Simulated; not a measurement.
# States layer by layer in alpha-Ga₂S₃ ferroelectric layer bilayer

The density of states of alpha-Ga₂S₃ ferroelectric layer bilayer, projected onto the atoms of each layer (PBE-D3(BJ), 18 × 18 k-points in the plane). Symbols along the top name the layers, the dashed line is the valence edge. The brightest or darkest 1 % of values share one colour.

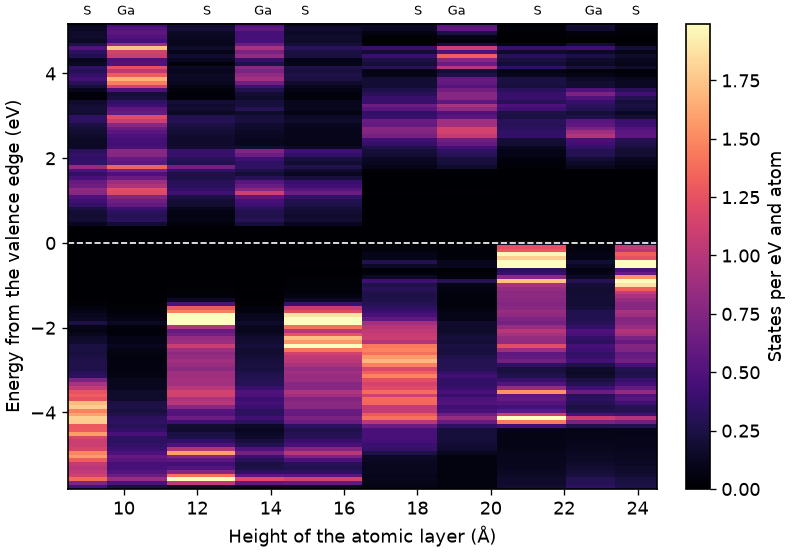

On this mesh of k-points the gap is 0.39 eV, and no layer has states in it. In the top 1 eV of the valence band the S layer at 24.0 Å has the most states per atom (1.76 per eV), in the lowest 1 eV of the conduction band the Ga layer at 10.1 Å (0.58). The sheet is a model: the run doesn't tell whether it can be made.

Values given without a source come from calculations.

Cost of the run (SCF, bands and DOS, PBE-D3(BJ), Ga2S3, 10 atoms, k-mesh 18×18×1, cutoff 420 eV): 69 s of wall time on 4 threads of Intel Xeon at 2.50GHz (Skylake/Cascade Lake), shared host.
